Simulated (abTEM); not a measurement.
# Simulated microscope pictures of CsCaH₃ along [001]

CsCaH₃ in the cubic space group Pm3̄m, a = 4.637 Å. Multislice simulation (abTEM) with 200 keV electrons focused to a probe of 21 mrad half-angle, through 37 Å of crystal along [001], with the atoms at rest. The potential is that of free atoms plus the change by bonding from a PBE density from GPAW (a 550 eV cutoff and 5 × 5 × 5 k-points). The annular bright-field detector collects from 10 to 21 mrad.

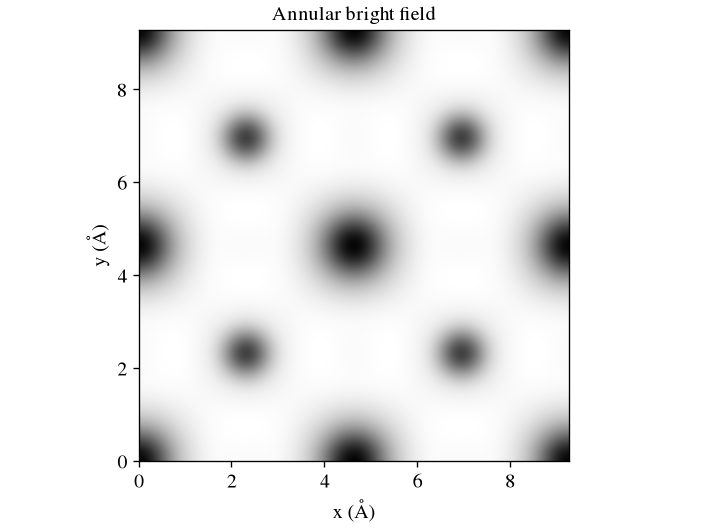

In the annular bright field atoms are dark: the Cs column lies about 41 % under the open gap and Ca/H about 32 %. H hardly shows in this way. In the length of one repeat the Ca/H column holds two atoms and the Cs column one.

Whether CsCaH₃ takes this structure at room conditions isn't tested here.

Cost of the run (abTEM, STEM image, CsCaH3): 23 s of wall time on 1 thread of AMD EPYC 7R13 (Zen 3), shared host.
